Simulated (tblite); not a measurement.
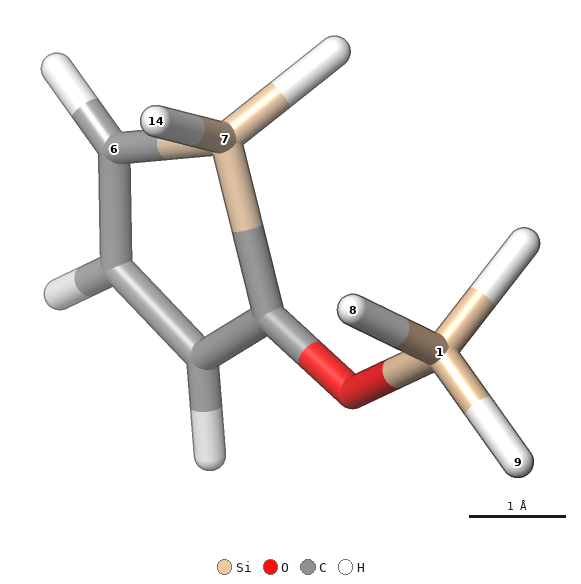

*The starting structure (stick view, seen at a tilt; atoms are numbered from 1 in the order of the input).*

Bond lengths as drawn: C–C 1.34 to 1.45 Å, C–H 1.07 to 1.09 Å, C–O 1.37 Å, C–Si 1.88 to 1.93 Å, H–Si 1.48 to 1.49 Å and O–Si 1.66 Å.

# Geometry relaxation, with input and output: C₄H₈OSi₂

The run: geometry relaxation of C₄H₈OSi₂. Method and program: GFN2-xTB geometry optimisation, gas phase (tblite 0.8.0).

It belongs to a series of runs on one base structure; here: H on C replaced by OSiH3.

**The input**
```
{"job": {"kind": "relax", "xc": "GFN2-xTB", "basis": "xTB"}, "charge": 0, "multiplicity": 1}
Si     2.602700     0.916900    -0.088300
O      1.602900    -0.165000     0.673900
C      0.260200    -0.324200     0.464300
C     -0.477100    -1.229000     1.128300
C     -1.894700    -1.305300     0.825500
C     -2.321300    -0.439000    -0.122900
Si    -0.904100     0.626000    -0.753600
H      2.116700     2.306500     0.164400
H      3.989900     0.785400     0.414200
H      2.568600     0.670500    -1.547000
H     -0.051800    -1.898800     1.879800
H     -2.544400    -2.016500     1.320900
H     -3.326500    -0.327900    -0.485600
H     -1.050700     2.051700    -0.382900
H     -0.574800     0.356700    -2.167700
```

The first line tells a small driver script what to run in tblite; the rest is the geometry in Å.

Command:
```bash
OMP_NUM_THREADS=1 python <driver script> task.json out
```

**What the program printed**
```
step      E/eV     max force
  0    -548.55703    1.082
  1    -548.59348    0.681
  2    -548.62790    0.513
  3    -548.65758    0.377
  4    -548.66552    0.362
  5    -548.68329    0.309
  6    -548.69578    0.318
  7    -548.70773    0.330
  8    -548.71425    0.238
  9    -548.71962    0.206
 10    -548.72369    0.180
 11    -548.72671    0.142
 12    -548.72880    0.090
 13    -548.73066    0.130
 14    -548.73241    0.129
 15    -548.73347    0.076
 16    -548.73390    0.046
 17    -548.73417    0.048
 18    -548.73448    0.066
 19    -548.73484    0.062
 20    -548.73520    0.049
 21    -548.73558    0.064
 22    -548.73610    0.076
 23    -548.73683    0.094
 24    -548.73760    0.092
 25    -548.73818    0.081
 26    -548.73859    0.054
 27    -548.73894    0.060
 28    -548.73933    0.060
 29    -548.73966    0.058
 30    -548.73992    0.061
 31    -548.74018    0.055
 32    -548.74053    0.061
 33    -548.74093    0.057
 34    -548.74123    0.038
 35    -548.74138    0.021
 36    -548.74146    0.024
 37    -548.74153    0.023
 38    -548.74158    0.015
 39    -548.74160    0.014
 40    -548.74162    0.012
 41    -548.74165    0.014
 42    -548.74168    0.012
 43    -548.74170    0.006
```

**Trajectory as extended XYZ (Å, eV, eV/Å), 7 of the 44 frames kept, from step=0 to step=43**
```
15
Properties=species:S:1:pos:R:3:forces:R:3 step=0 energy=-548.55703
Si    2.6027    0.9169   -0.0883   -0.2440   0.0670   0.1100
O     1.6029   -0.1650    0.6739    0.0440   0.5730  -0.5350
C     0.2602   -0.3242    0.4643    0.0600   0.3510  -0.3140
C    -0.4771   -1.2290    1.1283    0.2310  -0.5670   0.6100
C    -1.8947   -1.3053    0.8255   -0.1480   0.7160  -0.7970
C    -2.3213   -0.4390   -0.1229    0.3130  -0.0680   0.2120
Si   -0.9041    0.6260   -0.7536    0.3140  -0.2020   0.3460
H     2.1167    2.3065    0.1644    0.1010  -0.4440  -0.0510
H     3.9899    0.7854    0.4142   -0.6120  -0.2510   0.0620
H     2.5686    0.6705   -1.5470   -0.0240   0.0050   0.2560
H    -0.0518   -1.8988    1.8798   -0.1250   0.2010  -0.2220
H    -2.5444   -2.0165    1.3209    0.1930   0.0630   0.0220
H    -3.3265   -0.3279   -0.4856   -0.1930  -0.3040   0.2130
H    -1.0507    2.0517   -0.3829    0.0970  -0.2790  -0.1560
H    -0.5748    0.3567   -2.1677   -0.0060   0.1400   0.2420
15
Properties=species:S:1:pos:R:3:forces:R:3 step=7 energy=-548.70773
Si    2.5676    0.9403   -0.1205   -0.0120   0.0610   0.1580
O     1.5839   -0.1194    0.6299    0.1360   0.0990  -0.0740
C     0.2621   -0.3111    0.4539    0.0480   0.0370  -0.0300
C    -0.4493   -1.2277    1.1326    0.0410   0.0000   0.0250
C    -1.8537   -1.2704    0.7973   -0.1570  -0.0260   0.0020
C    -2.3152   -0.4198   -0.1303    0.0010  -0.0500   0.0160
Si   -0.8895    0.6188   -0.7412   -0.0360   0.0240   0.0240
H     2.1060    2.3090    0.1645    0.0450  -0.1000  -0.1000
H     3.8670    0.6747    0.4847   -0.1380  -0.1030   0.0520
H     2.5643    0.6710   -1.5578   -0.0090   0.0600  -0.0500
H    -0.0523   -1.8990    1.8802    0.0710   0.0500  -0.0340
H    -2.4860   -1.9758    1.3013   -0.1480  -0.2360   0.1760
H    -3.3498   -0.4020   -0.4273    0.0160   0.0170  -0.0030
H    -1.0102    2.0293   -0.4095    0.0410   0.1820   0.0340
H    -0.5493    0.3901   -2.1344    0.1010  -0.0160  -0.1960
15
Properties=species:S:1:pos:R:3:forces:R:3 step=14 energy=-548.73241
Si    2.5642    0.9467   -0.1254   -0.0460   0.0020   0.1210
O     1.5719   -0.1057    0.6118    0.0310  -0.0020   0.0020
C     0.2524   -0.3019    0.4436   -0.0150   0.0030  -0.0070
C    -0.4486   -1.2218    1.1304    0.0490  -0.0200   0.0240
C    -1.8596   -1.2853    0.8116   -0.0140   0.0600  -0.0580
C    -2.3148   -0.4334   -0.1209   -0.0060   0.0000   0.0020
Si   -0.8967    0.6277   -0.7498   -0.1190  -0.0370   0.0350
H     2.1111    2.3169    0.1340    0.0490   0.0010  -0.0290
H     3.8102    0.6031    0.5359    0.0270  -0.0120   0.0160
H     2.5653    0.7028   -1.5650    0.0380   0.0190  -0.0920
H    -0.0226   -1.8816    1.8706    0.0290  -0.0010   0.0130
H    -2.4836   -2.0024    1.3262   -0.0030  -0.0070   0.0060
H    -3.3500   -0.4129   -0.4169    0.0020   0.0160  -0.0170
H    -0.9830    2.0513   -0.4163   -0.0110  -0.0250  -0.0140
H    -0.5205    0.4046   -2.1463   -0.0120   0.0040  -0.0010
15
Properties=species:S:1:pos:R:3:forces:R:3 step=22 energy=-548.73610
Si    2.5716    0.9454   -0.1214   -0.0170   0.0180   0.0590
O     1.5679   -0.1018    0.6063   -0.0060   0.0190  -0.0260
C     0.2481   -0.3007    0.4406   -0.0250   0.0140  -0.0190
C    -0.4478   -1.2227    1.1302    0.0000   0.0140  -0.0050
C    -1.8618   -1.2871    0.8130   -0.0170   0.0140  -0.0190
C    -2.3279   -0.4384   -0.1177    0.0460   0.0040  -0.0010
Si   -0.9131    0.6222   -0.7484   -0.0310   0.0070   0.0010
H     2.1429    2.3262    0.1199    0.0180  -0.0050   0.0170
H     3.8053    0.5840    0.5530    0.0330  -0.0090   0.0150
H     2.5936    0.7256   -1.5667    0.0210  -0.0250  -0.0520
H    -0.0111   -1.8773    1.8708   -0.0370   0.0080  -0.0200
H    -2.4819   -2.0056    1.3295   -0.0090  -0.0250   0.0210
H    -3.3633   -0.4156   -0.4190    0.0590  -0.0220   0.0420
H    -0.9943    2.0465   -0.4224   -0.0210   0.0000   0.0060
H    -0.5325    0.4073   -2.1444   -0.0160  -0.0130  -0.0170
15
Properties=species:S:1:pos:R:3:forces:R:3 step=29 energy=-548.73966
Si    2.5923    0.9480   -0.1155    0.0170  -0.0260  -0.0170
O     1.5581   -0.0848    0.5859   -0.0120  -0.0030   0.0050
C     0.2384   -0.2899    0.4282    0.0000  -0.0030   0.0010
C    -0.4481   -1.2155    1.1242   -0.0160   0.0030  -0.0060
C    -1.8629   -1.2905    0.8161   -0.0020  -0.0030   0.0000
C    -2.3357   -0.4465   -0.1136   -0.0190  -0.0020  -0.0010
Si   -0.9379    0.6240   -0.7565    0.0370  -0.0050   0.0100
H     2.1983    2.3375    0.1227   -0.0160   0.0200   0.0280
H     3.8098    0.5599    0.5774    0.0050  -0.0060   0.0070
H     2.6490    0.7380   -1.5652   -0.0030  -0.0230   0.0130
H    -0.0164   -1.8724    1.8653    0.0390   0.0350  -0.0250
H    -2.4786   -2.0121    1.3363    0.0260   0.0040   0.0050
H    -3.3719   -0.4337   -0.4033   -0.0300  -0.0020  -0.0070
H    -1.0318    2.0459   -0.4245   -0.0120   0.0040  -0.0080
H    -0.5669    0.4001   -2.1541   -0.0140   0.0060  -0.0050
15
Properties=species:S:1:pos:R:3:forces:R:3 step=36 energy=-548.74146
Si    2.6065    0.9456   -0.1095    0.0110  -0.0170  -0.0090
O     1.5519   -0.0757    0.5760    0.0000  -0.0050   0.0090
C     0.2327   -0.2785    0.4163    0.0080   0.0050  -0.0060
C    -0.4470   -1.2059    1.1158    0.0050   0.0040  -0.0070
C    -1.8626   -1.2908    0.8162    0.0140  -0.0070   0.0120
C    -2.3461   -0.4512   -0.1127    0.0010  -0.0070   0.0130
Si   -0.9543    0.6261   -0.7632    0.0040  -0.0010  -0.0010
H     2.2235    2.3374    0.1406   -0.0030  -0.0020  -0.0060
H     3.8134    0.5414    0.5952   -0.0080   0.0000   0.0000
H     2.6779    0.7273   -1.5578   -0.0070   0.0090   0.0210
H     0.0037   -1.8541    1.8526   -0.0080   0.0040  -0.0040
H    -2.4647   -2.0169    1.3455   -0.0070   0.0100  -0.0110
H    -3.3848   -0.4440   -0.3969    0.0040  -0.0040   0.0020
H    -1.0599    2.0474   -0.4310   -0.0050   0.0010  -0.0130
H    -0.5946    0.3999   -2.1637   -0.0090   0.0120   0.0010
15
Properties=species:S:1:pos:R:3:forces:R:3 step=43 energy=-548.74170
Si    2.6101    0.9430   -0.1070   -0.0010   0.0050  -0.0010
O     1.5519   -0.0754    0.5764    0.0040  -0.0020   0.0000
C     0.2331   -0.2769    0.4138    0.0010   0.0010   0.0010
C    -0.4453   -1.2045    1.1141    0.0000   0.0010   0.0010
C    -1.8607   -1.2911    0.8172   -0.0030   0.0000  -0.0010
C    -2.3462   -0.4521   -0.1108    0.0030   0.0020  -0.0040
Si   -0.9564    0.6268   -0.7644   -0.0050   0.0020  -0.0030
H     2.2274    2.3356    0.1405    0.0010  -0.0010   0.0010
H     3.8139    0.5363    0.6005   -0.0010  -0.0010   0.0000
H     2.6807    0.7284   -1.5546    0.0000  -0.0010  -0.0010
H     0.0068   -1.8512    1.8509    0.0000  -0.0040   0.0030
H    -2.4641   -2.0164    1.3455    0.0000  -0.0040   0.0040
H    -3.3853   -0.4481   -0.3939    0.0030   0.0030  -0.0010
H    -1.0674    2.0491   -0.4377    0.0000  -0.0030  -0.0030
H    -0.6030    0.4045   -2.1671   -0.0030   0.0020   0.0030
```

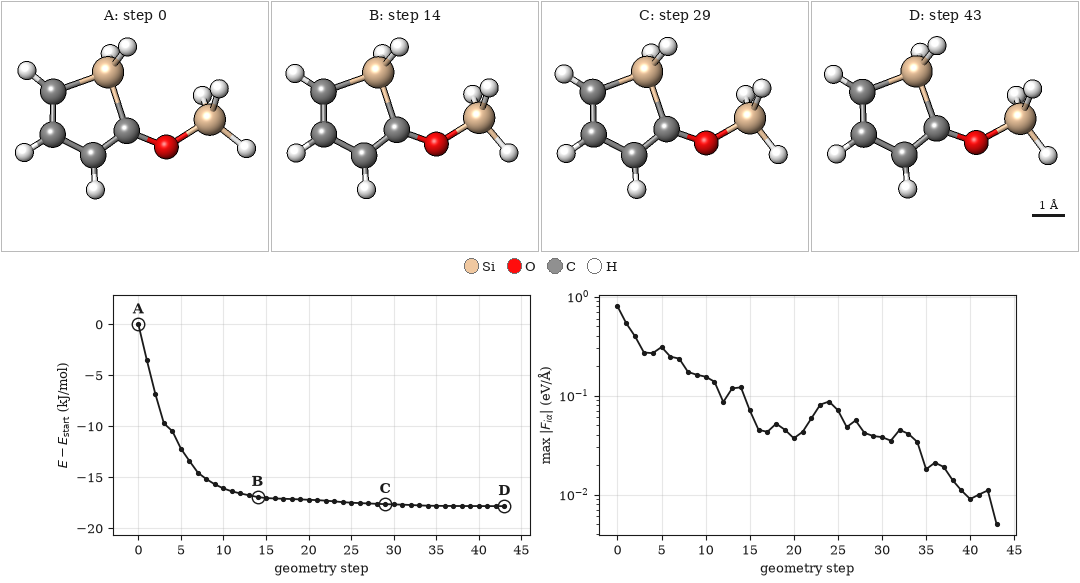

*Frames of the relaxation (ball-and-stick view, seen at a tilt) above the curves, on which the letters mark them (steps are counted from 0).*

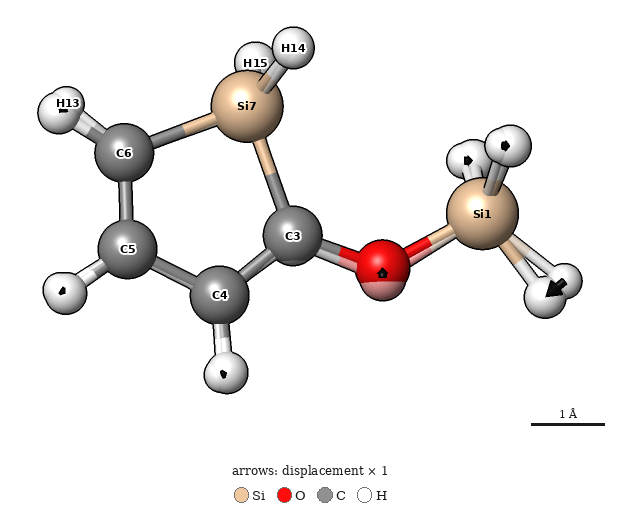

*Start (faint) and end (solid) with the displacements as black arrows, at true length (ball-and-stick view, seen at a tilt). The two geometries are laid on each other by the best rigid fit.*

H9 moves most after the best rigid fit: 0.36 Å. Largest moves by element: H 0.36 Å, O 0.14 Å, C 0.07 Å, Si 0.05 Å. Among the contacts that change: Si1–O2 1.659 → 1.620 Å, C3–Si7 1.934 → 1.903 Å, Si1–H8 1.494 → 1.465 Å, Si1–H9 1.481 → 1.454 Å. Among the angles that change: O2–Si1–H9 110.5° → 99.2°, Si1–O2–C3 126.7° → 133.2°, Si7–C6–H13 122.2° → 128.4°. After 43 geometry steps the energy has fallen by 17.8 kJ/mol. Largest force component: 0.8 eV/Å at the start, 0.005 eV/Å at the end. (Atoms are counted from 1 in the order of the input.)

**Summary**

| quantity | value |
| --- | --- |
| outcome | converged |
| total energy | −548.7417 eV |
| hardware | 1 CPU thread, shared host |
| peak memory | 0.18 GiB |

The GFN2-xTB geometry optimisation behind this (15 atoms in its input) needed 0.31 s (wall time) on one thread of Intel Xeon Platinum 8488C. The machine was shared, so the time is rough.
